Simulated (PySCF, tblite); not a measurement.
# C5H9NO: Lewis adducts

Aim: compute the Lewis adducts of C5H9NO (`C=CC(=O)N(C)C`).

Computed with tblite 0.8.0 and PySCF 2.14.0 and routines of our own; the level stands in each step. Atoms count from 0.

### Step 1. The system as given

16 atoms, charge 0, multiplicity 1; geometry from: start built from the parent or by distance geometry.

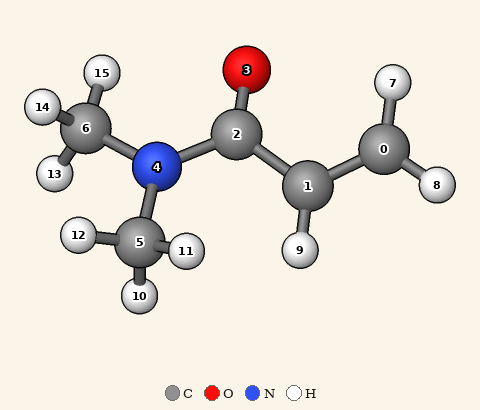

The starting geometry (carbon grey, oxygen red, nitrogen blue, hydrogen white).

### Step 2. Geometry optimisation with GFN2-xTB

The job: settings as JSON, then the geometry in Å.

```
{"job": {"kind": "relax", "xc": "GFN2-xTB", "basis": "xTB"}, "charge": 0, "multiplicity": 1}
C      2.800700    -0.662400    -0.369700
C      1.480400    -0.409100    -0.642800
C      0.676200     0.337200     0.356200
O      1.198700     1.071100     1.175700
N     -0.721000     0.216600     0.247400
C     -1.420300    -0.682800    -0.682000
C     -1.562900     1.113600     1.007200
H      3.262100    -0.311700     0.563400
H      3.414300    -1.194000    -1.078500
H      1.044400    -0.738300    -1.549700
H     -1.591900    -0.160000    -1.623200
H     -0.835300    -1.593300    -0.857700
H     -2.378800    -0.976800    -0.220500
H     -2.175000     1.693100     0.324300
H     -2.214700     0.519100     1.663400
H     -0.992100     1.795700     1.663700
```

Launch:

```sh
$ OMP_NUM_THREADS=1 python redox_run.py task.json out
```

This one command runs all jobs of the session in turn.

The log of the run:

```text
step      E/eV     max force
  0    -605.45121    2.928
  1    -605.54625    1.958
  2    -605.59212    0.400
  3    -605.60794    0.392
  4    -605.62030    0.248
  5    -605.62435    0.207
  6    -605.63026    0.195
  7    -605.63298    0.178
  8    -605.63453    0.099
  9    -605.63533    0.078
 10    -605.63612    0.088
 11    -605.63680    0.078
 12    -605.63740    0.060
 13    -605.63783    0.048
 14    -605.63819    0.046
 15    -605.63854    0.046
 16    -605.63887    0.045
 17    -605.63911    0.035
 18    -605.63929    0.031
 19    -605.63945    0.033
 20    -605.63966    0.038
 21    -605.63989    0.047
 22    -605.64011    0.044
 23    -605.64028    0.029
 24    -605.64042    0.032
 25    -605.64054    0.027
 26    -605.64064    0.023
 27    -605.64073    0.023
 28    -605.64081    0.021
 29    -605.64091    0.024
 30    -605.64101    0.027
 31    -605.64113    0.031
 32    -605.64129    0.040
 33    -605.64148    0.040
 34    -605.64166    0.031
 35    -605.64179    0.027
 36    -605.64189    0.024
 37    -605.64199    0.032
 38    -605.64211    0.039
 39    -605.64223    0.034
 40    -605.64232    0.026
 41    -605.64241    0.033
 42    -605.64253    0.038
 43    -605.64269    0.040
 44    -605.64289    0.041
 45    -605.64309    0.039
 46    -605.64328    0.039
 47    -605.64348    0.043
 48    -605.64370    0.044
 49    -605.64386    0.033
 50    -605.64395    0.022
 51    -605.64400    0.015
 52    -605.64404    0.016
 53    -605.64407    0.019
 54    -605.64411    0.018
 55    -605.64416    0.015
 56    -605.64421    0.016
 57    -605.64425    0.016
 58    -605.64428    0.013
 59    -605.64430    0.010
 60    -605.64432    0.009
```

Step by step: (not every step is listed)

| step | energy from step 0 (eV) | largest force (eV/Å) |
| --- | --- | --- |
| 0 | 0.0000 | 2.9280 |
| 1 | -0.0950 | 1.9581 |
| 2 | -0.1409 | 0.4005 |
| 3 | -0.1567 | 0.3923 |
| 4 | -0.1691 | 0.2481 |
| 5 | -0.1731 | 0.2069 |
| 6 | -0.1791 | 0.1952 |
| 7 | -0.1818 | 0.1779 |
| 8 | -0.1833 | 0.0992 |
| 12 | -0.1862 | 0.0597 |
| 16 | -0.1877 | 0.0449 |
| 20 | -0.1885 | 0.0384 |
| 24 | -0.1892 | 0.0324 |
| 28 | -0.1896 | 0.0206 |
| 32 | -0.1901 | 0.0400 |
| 36 | -0.1907 | 0.0244 |
| 40 | -0.1911 | 0.0257 |
| 44 | -0.1917 | 0.0414 |
| 48 | -0.1925 | 0.0436 |
| 52 | -0.1928 | 0.0156 |
| 55 | -0.1930 | 0.0151 |
| 56 | -0.1930 | 0.0162 |
| 57 | -0.1930 | 0.0158 |
| 58 | -0.1931 | 0.0135 |
| 59 | -0.1931 | 0.0101 |
| 60 | -0.1931 | 0.0093 |

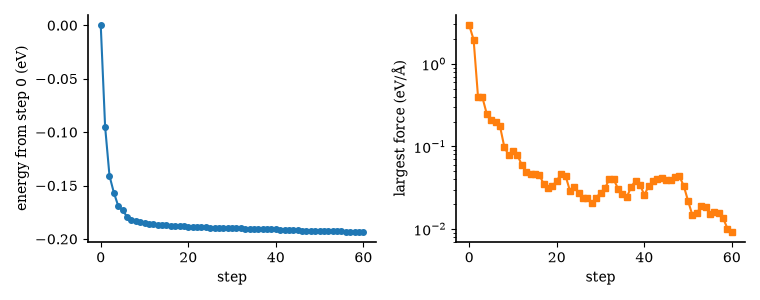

Energy and force, step by step.

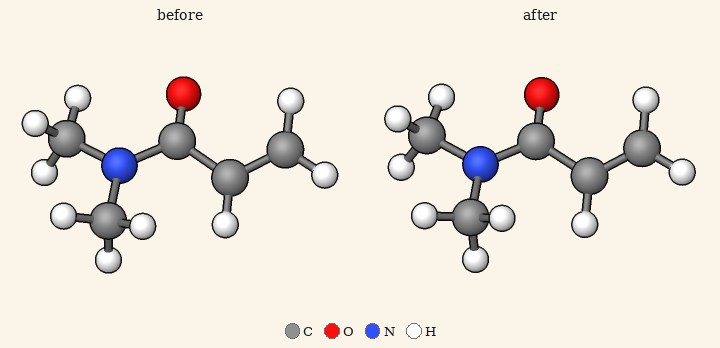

Before and after, at one scale.

Close pairs (by a distance rule), those that changed most:

| bond | before (Å) | after (Å) | change (Å) |
| --- | --- | --- | --- |
| C2–N4 | 1.407 | 1.358 | -0.048 |
| C0–C1 | 1.372 | 1.324 | -0.048 |
| N4–C5 | 1.470 | 1.443 | -0.027 |
| C1–H9 | 1.059 | 1.080 | +0.021 |
| C0–H7 | 1.098 | 1.078 | -0.021 |
| C6–H15 | 1.105 | 1.088 | -0.017 |
| C5–H12 | 1.104 | 1.089 | -0.015 |
| C6–H13 | 1.085 | 1.092 | +0.008 |

The final coordinates are the input of the step that follows.

### Step 3. Infrared spectrum with GFN2-xTB

The job: settings as JSON, then the geometry in Å.

```
{"job": {"kind": "ir", "xc": "GFN2-xTB", "basis": "xTB"}, "charge": 0, "multiplicity": 1}
C      2.723125    -0.687481    -0.359083
C      1.470969    -0.376272    -0.655246
C      0.646733     0.414539     0.298103
O      1.155845     1.171940     1.107515
N     -0.699765     0.257182     0.212287
C     -1.358246    -0.673316    -0.672870
C     -1.557097     1.075217     1.037679
H      3.142036    -0.397433     0.590586
H      3.361599    -1.229508    -1.036199
H      1.034312    -0.640709    -1.606732
H     -1.461438    -0.264651    -1.683858
H     -0.816274    -1.617098    -0.722736
H     -2.355360    -0.876300    -0.284500
H     -2.224830     1.675297     0.415366
H     -2.154254     0.453374     1.708616
H     -0.922553     1.733107     1.628249
```

The log of the run:

```text
mode    cm-1     km/mol
  1      38.4      0.57
  2      85.6      3.57
  3     127.9      0.66
  4     151.3      0.27
  5     208.9      3.58
  6     265.6      3.61
  7     324.4      7.69
  8     389.0      4.51
  9     426.1      5.16
 10     516.4      8.08
 11     603.0      4.22
 12     736.3     25.36
 13     790.5      1.50
 14     911.1      6.96
 15     974.1      5.32
 16    1019.5     22.91
 17    1044.5      5.22
 18    1051.8      6.53
 19    1092.3      1.13
 20    1112.7     15.31
 21    1131.7    139.29
 22    1266.9      7.11
 23    1283.7     13.44
 24    1379.2     23.26
 25    1387.6     36.36
 26    1396.3     53.08
 27    1425.9     39.06
 28    1465.6     14.12
 29    1479.2      5.91
 30    1488.7      4.08
 31    1491.1     23.42
 32    1675.6     65.62
 33    1695.0    400.57
 34    2931.0     38.90
 35    2958.2     39.77
 36    2976.2     48.27
 37    3009.6     20.49
 38    3019.8     24.78
 39    3038.9      3.98
 40    3076.9     25.55
 41    3100.0     12.58
 42    3131.9     29.44
ZPE 344.996  H(298)-E 370.253  G(298)-E 259.109 kJ/mol  S 372.78 J/(mol K)
```

The strongest bands and the atoms that carry them (share of the mass-weighted mode):

| cm⁻¹ | km/mol | atoms |
| --- | --- | --- |
| 1132 | 139.3 | C2 33 %, H12 12 %, H15 12 % |
| 1396 | 53.1 | H13 13 %, N4 12 %, H14 12 %, H11 10 % |
| 1426 | 39.1 | H12 24 %, H10 21 %, H11 20 %, N4 12 % |
| 1676 | 65.6 | C1 43 %, C0 37 % |
| 1695 | 400.6 | C2 54 %, O3 28 % |
| 2931 | 38.9 | H10 92 % |
| 2958 | 39.8 | H14 49 %, H13 42 % |
| 2976 | 48.3 | H13 51 %, H14 44 % |

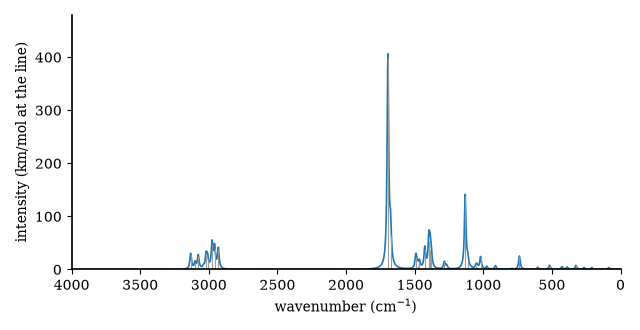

The infrared spectrum from these modes, unscaled. Lines are broadened to a width of 14 cm⁻¹ (Lorentzian).

### Step 4. Geometry optimisation at PBE0-D3(BJ)/ma-def2-SVP

Settings changed since step 3:

```diff
@@ -1,2 +1,2 @@
-{"job": {"kind": "ir", "xc": "GFN2-xTB", "basis": "xTB"}, "charge": 0, "multiplicity": 1}
+{"job": {"xc": "PBE0", "basis": "ma-def2-SVP", "d3": "d3bj", "grid": 1, "kind": "geom"}, "charge": 0, "multiplicity": 1}
 C      2.723125    -0.687481    -0.359083
```

The log of the run:

```text
step   0  E = -325.31033060  max force = 0.010427
step   1  E = -325.31202255  max force = 0.001829
step   2  E = -325.31217878  max force = 0.000716
step   3  E = -325.31230802  max force = 0.001028
step   4  E = -325.31233223  max force = 0.000295
step   5  E = -325.31236446  max force = 0.000721
step   6  E = -325.31238023  max force = 0.001037
step   7  E = -325.31238494  max force = 0.000664
step   8  E = -325.31239923  max force = 0.000137
optimisation converged
```

Wall time 65 s (1 thread of Intel Xeon 6975P-C, shared host); peak memory 0.68 GiB.

Along the way:

| step | energy from step 0 (eV) | largest force component (eV/Å) |
| --- | --- | --- |
| 0 | 0.0000 | 0.5362 |
| 1 | -0.0460 | 0.0941 |
| 2 | -0.0503 | 0.0368 |
| 3 | -0.0538 | 0.0529 |
| 4 | -0.0545 | 0.0152 |
| 5 | -0.0553 | 0.0371 |
| 6 | -0.0558 | 0.0533 |
| 7 | -0.0559 | 0.0341 |
| 8 | -0.0563 | 0.0070 |

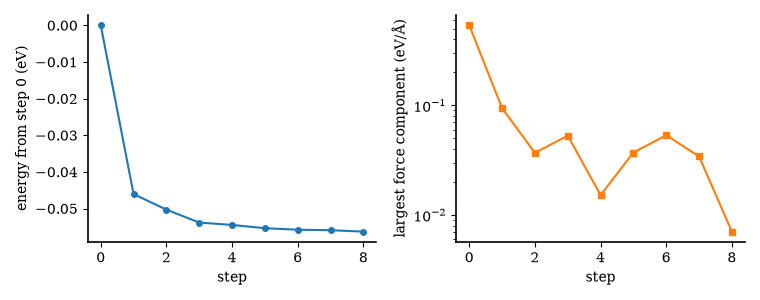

Energy and largest force along the relaxation.

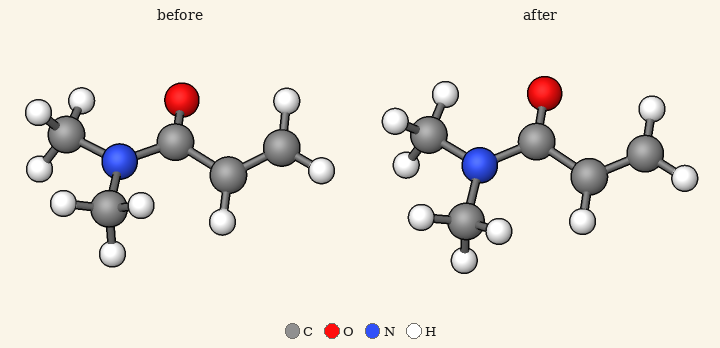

Before and after, at one scale.

Distances of close pairs at the start and the end, largest changes first:

| bond | before (Å) | after (Å) | change (Å) |
| --- | --- | --- | --- |
| C0–H7 | 1.078 | 1.094 | +0.016 |
| C0–H8 | 1.077 | 1.092 | +0.015 |
| C2–N4 | 1.358 | 1.370 | +0.012 |
| C0–C1 | 1.324 | 1.335 | +0.012 |
| C6–H13 | 1.092 | 1.104 | +0.012 |
| C1–H9 | 1.080 | 1.091 | +0.011 |
| C5–H12 | 1.089 | 1.100 | +0.011 |
| C6–H14 | 1.092 | 1.103 | +0.011 |

The next job starts from the end point, and lists it.

| at the end point | value |
| --- | --- |
| point group (found at 0.08 Å tolerance) | C1 |
| rotational constants (GHz, main isotopes) | 4.833, 1.987, 1.435 |
| dipole moment (D) | 3.75 |

### Step 5. Single point (C5H9NO): wB97X-D3(BJ)/ma-def2-SVP

Geometry: PBE0-D3(BJ)/ma-def2-SVP.

The job: settings as JSON, then the geometry in Å.

```
{"job": {"kind": "sp", "xc": "wB97X", "basis": "ma-def2-SVP", "d3": "d3bj", "grid": 2}, "charge": 0, "multiplicity": 1}
C      2.772658    -0.715701    -0.391928
C      1.456749    -0.580672    -0.574976
C      0.644773     0.179003     0.424441
O      1.185571     0.742490     1.365254
N     -0.712507     0.224968     0.240704
C     -1.434346    -0.408409    -0.836443
C     -1.500396     1.052036     1.123406
H      3.244663    -0.278678     0.492632
H      3.396972    -1.253039    -1.109440
H      0.986307    -1.005123    -1.463324
H     -1.569019     0.263444    -1.704150
H     -0.942902    -1.326856    -1.175484
H     -2.434293    -0.693012    -0.476212
H     -2.015920     1.846544     0.556203
H     -2.262639     0.450275     1.646391
H     -0.834881     1.510885     1.862760
```

The log of the run:

```text
coarse grid: 13160 points
cycle   1  E = -325.6114234589  dE =  1.179e+00  |g| = 8.463e-01  |ddm| = 4.821e+00
cycle   2  E = -325.4550101954  dE =  1.564e-01  |g| = 1.300e+00  |ddm| = 4.041e+00
cycle   3  E = -325.7708214087  dE = -3.158e-01  |g| = 5.751e-02  |ddm| = 2.642e+00
cycle   4  E = -325.7717059706  dE = -8.846e-04  |g| = 4.015e-02  |ddm| = 1.915e-01
cycle   5  E = -325.7720626909  dE = -3.567e-04  |g| = 8.076e-03  |ddm| = 6.499e-02
cycle   6  E = -325.7720946881  dE = -3.200e-05  |g| = 3.915e-03  |ddm| = 3.220e-02
cycle   7  E = -325.7721016321  dE = -6.944e-06  |g| = 1.294e-03  |ddm| = 1.688e-02
final grid: 126592 points
cycle   8  E = -325.8158157588  dE = -1.717e-05  |g| = 5.724e-03  |ddm| = 4.377e-02
cycle   9  E = -325.8158119538  dE =  3.805e-06  |g| = 7.660e-03  |ddm| = 1.812e-02
cycle  10  E = -325.8158225153  dE = -1.056e-05  |g| = 4.774e-04  |ddm| = 1.081e-02
cycle  11  E = -325.8158225857  dE = -7.036e-08  |g| = 2.575e-04  |ddm| = 9.666e-04
cycle  12  E = -325.8158226098  dE = -2.409e-08  |g| = 6.555e-05  |ddm| = 8.207e-04
cycle  13  E = -325.8158226123  dE = -2.500e-09  |g| = 3.366e-05  |ddm| = 2.540e-04
converged SCF energy = -325.8158226123
```

It took 6.7 s on 1 thread of Intel Xeon 6975P-C, shared host; peak memory 0.9 GiB.

### Step 6. Optimising the geometry with GFN2-xTB

This step treats C5H10NO−, `C/C=C(\[O-])N(C)C`.

The job: settings as JSON, then the geometry in Å.

```
{"job": {"kind": "relax", "xc": "GFN2-xTB", "basis": "xTB"}, "charge": -1, "multiplicity": 1}
C      2.788900    -0.721800    -0.397200
C      1.446000    -0.572000    -0.598000
C      0.662200     0.171400     0.427600
O      1.183100     0.757100     1.344700
N     -0.715700     0.221100     0.252000
C     -1.445300    -0.410100    -0.845200
C     -1.500000     1.057900     1.112400
H      3.256100    -0.269700     0.497700
H      3.406000    -1.259900    -1.110700
H      0.976900    -1.007800    -1.458000
H     -1.575900     0.259500    -1.711000
H     -0.951400    -1.333600    -1.175600
H     -2.445500    -0.690700    -0.459600
H     -2.008500     1.844600     0.547300
H     -2.270100     0.467200     1.646900
H     -0.841300     1.512800     1.883800
H      3.010900     0.193900    -0.974600
```

The log of the run:

```text
step      E/eV     max force
  0    -622.29010   10.156
  1    -623.30659    7.746
  2    -623.94017    2.332
  3    -624.28540    2.203
  4    -624.50836    1.171
  5    -624.58484    0.796
  6    -624.61754    0.440
  7    -624.62705    0.350
  8    -624.63751    0.253
  9    -624.64652    0.301
 10    -624.66389    0.363
 11    -624.68302    0.426
 12    -624.69703    0.359
 13    -624.70721    0.207
 14    -624.71533    0.217
 15    -624.72014    0.200
 16    -624.72498    0.170
 17    -624.72933    0.190
 18    -624.73334    0.213
 19    -624.73669    0.159
 20    -624.73945    0.154
 21    -624.74218    0.146
 22    -624.74534    0.186
 23    -624.74877    0.154
 24    -624.75182    0.133
 25    -624.75392    0.109
 26    -624.75515    0.092
 27    -624.75609    0.089
 28    -624.75698    0.092
 29    -624.75775    0.073
 30    -624.75846    0.062
 31    -624.75924    0.063
 32    -624.76022    0.079
 33    -624.76150    0.097
 34    -624.76318    0.111
 35    -624.76541    0.129
 36    -624.76823    0.120
 37    -624.77132    0.121
 38    -624.77408    0.112
 39    -624.77642    0.102
 40    -624.77844    0.110
 41    -624.78003    0.101
 42    -624.78113    0.100
 43    -624.78242    0.093
 44    -624.78394    0.104
 45    -624.78616    0.106
 46    -624.78742    0.104
 47    -624.78825    0.048
 48    -624.78870    0.061
 49    -624.78915    0.048
 50    -624.78966    0.052
 51    -624.79016    0.043
 52    -624.79041    0.042
 53    -624.79058    0.037
 54    -624.79074    0.031
 55    -624.79088    0.024
 56    -624.79098    0.022
 57    -624.79106    0.019
 58    -624.79115    0.022
 59    -624.79127    0.031
 60    -624.79144    0.028
 61    -624.79159    0.027
 62    -624.79170    0.023
 63    -624.79176    0.015
 64    -624.79179    0.011
 65    -624.79181    0.010
```

The steps of the relaxation: (not every step is listed)

| step | energy from step 0 (eV) | largest force (eV/Å) |
| --- | --- | --- |
| 0 | 0.0000 | 10.1557 |
| 1 | -1.0165 | 7.7457 |
| 2 | -1.6501 | 2.3322 |
| 3 | -1.9953 | 2.2031 |
| 4 | -2.2183 | 1.1711 |
| 5 | -2.2947 | 0.7962 |
| 6 | -2.3274 | 0.4397 |
| 7 | -2.3370 | 0.3502 |
| 8 | -2.3474 | 0.2528 |
| 13 | -2.4171 | 0.2070 |
| 18 | -2.4432 | 0.2129 |
| 23 | -2.4587 | 0.1537 |
| 28 | -2.4669 | 0.0917 |
| 33 | -2.4714 | 0.0971 |
| 38 | -2.4840 | 0.1118 |
| 43 | -2.4923 | 0.0933 |
| 48 | -2.4986 | 0.0614 |
| 53 | -2.5005 | 0.0370 |
| 58 | -2.5010 | 0.0222 |
| 60 | -2.5013 | 0.0282 |
| 61 | -2.5015 | 0.0272 |
| 62 | -2.5016 | 0.0228 |
| 63 | -2.5017 | 0.0148 |
| 64 | -2.5017 | 0.0114 |
| 65 | -2.5017 | 0.0100 |

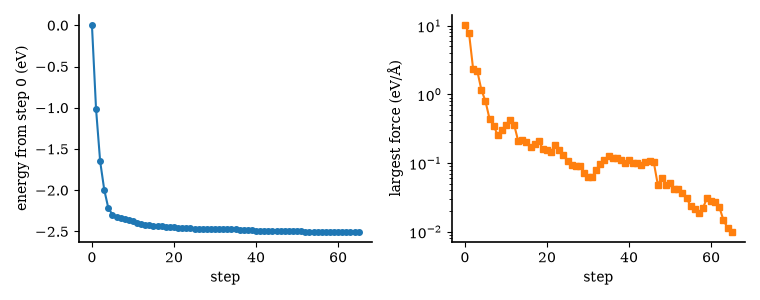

Energy and force, step by step.

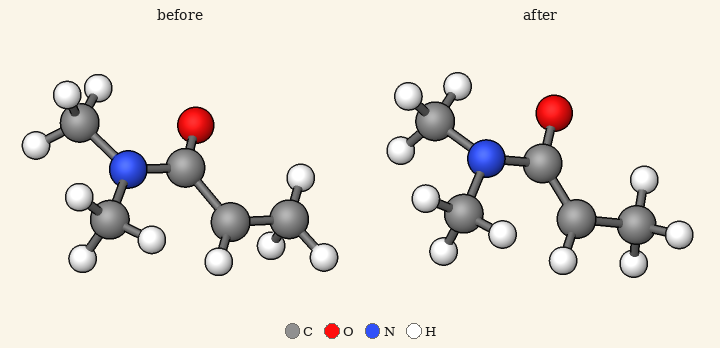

The geometry before (left) and after (right).

Close pairs (by a distance rule), those that changed most:

| bond | before (Å) | after (Å) | change (Å) |
| --- | --- | --- | --- |
| C0–C1 | 1.366 | 1.500 | +0.134 |
| C1–C2 | 1.490 | 1.360 | -0.130 |
| C2–N4 | 1.390 | 1.476 | +0.086 |
| C2–O3 | 1.206 | 1.262 | +0.055 |
| N4–C5 | 1.461 | 1.432 | -0.029 |
| C6–H15 | 1.112 | 1.090 | -0.021 |
| C0–H7 | 1.106 | 1.088 | -0.018 |
| C0–H8 | 1.086 | 1.102 | +0.016 |

The final coordinates are the input of the step that follows.

### Step 7. Harmonic vibrations with GFN2-xTB

The job: settings as JSON, then the geometry in Å.

```
{"job": {"kind": "ir", "xc": "GFN2-xTB", "basis": "xTB"}, "charge": -1, "multiplicity": 1}
C      2.868811    -0.412417    -0.575884
C      1.369073    -0.406958    -0.601694
C      0.654979     0.022298     0.473028
O      1.112839     0.492695     1.550597
N     -0.816510    -0.083038     0.432684
C     -1.482624    -0.478252    -0.771858
C     -1.477292     1.007060     1.095773
H      3.192816    -0.015819     0.384399
H      3.293492    -1.422244    -0.693217
H      0.908659    -0.780060    -1.505903
H     -1.398956     0.260448    -1.594000
H     -1.083930    -1.429207    -1.123022
H     -2.550898    -0.614864    -0.556869
H     -1.696600     1.855242     0.418160
H     -2.424999     0.673973     1.540807
H     -0.799761     1.342003     1.881837
H      3.307396     0.209131    -1.372454
```

The log of the run:

```text
mode    cm-1     km/mol
  1      53.5      3.48
  2     136.3      5.98
  3     157.6      0.15
  4     193.9      2.38
  5     241.1      3.90
  6     244.8      3.17
  7     285.0      7.44
  8     328.1     14.34
  9     378.6      5.65
 10     477.9      4.32
 11     530.2     42.25
 12     558.7      6.67
 13     664.4     22.93
 14     792.2     57.34
 15     976.3     36.53
 16    1014.4    206.45
 17    1035.3     15.33
 18    1053.9      0.03
 19    1083.8     20.61
 20    1093.2     17.28
 21    1132.0     17.79
 22    1196.1    124.80
 23    1242.9     15.66
 24    1244.6     32.18
 25    1361.1     19.70
 26    1382.6     43.30
 27    1406.0     90.45
 28    1411.3     37.85
 29    1477.4      6.82
 30    1498.4      7.05
 31    1504.8      0.04
 32    1508.7     17.51
 33    1509.4      1.91
 34    1528.8     43.60
 35    1711.7    456.81
 36    2729.6     59.73
 37    2746.7    283.60
 38    2792.0    213.33
 39    2845.7    319.57
 40    2869.3     75.60
 41    2886.1    208.70
 42    2986.1     11.62
 43    2994.9     40.87
 44    3017.7      3.92
 45    3029.5    213.40
ZPE 366.730  H(298)-E 392.399  G(298)-E 281.262 kJ/mol  S 372.76 J/(mol K)
```

Which atoms move in the most intense modes:

| cm⁻¹ | km/mol | atoms |
| --- | --- | --- |
| 1014 | 206.4 | C2 22 %, C0 14 % |
| 1196 | 124.8 | H9 49 %, O3 14 %, C2 13 %, C1 10 % |
| 1712 | 456.8 | C2 60 %, C1 25 %, O3 10 % |
| 2747 | 283.6 | H13 74 %, H10 15 % |
| 2792 | 213.3 | H8 52 %, H16 40 % |
| 2846 | 319.6 | H16 54 %, H8 41 % |
| 2886 | 208.7 | H12 83 % |
| 3030 | 213.4 | H9 80 % |

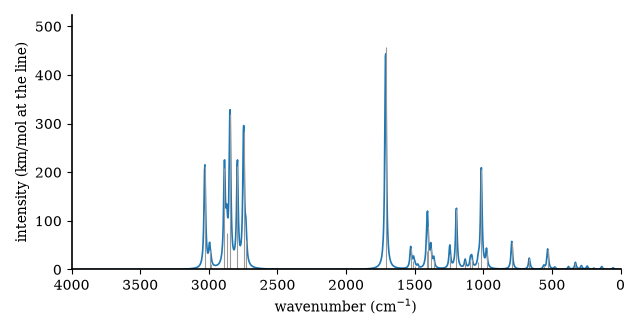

The infrared spectrum from these modes, unscaled. Lines are broadened to a width of 14 cm⁻¹ (Lorentzian).

(Part 1 of 3 ends here.)
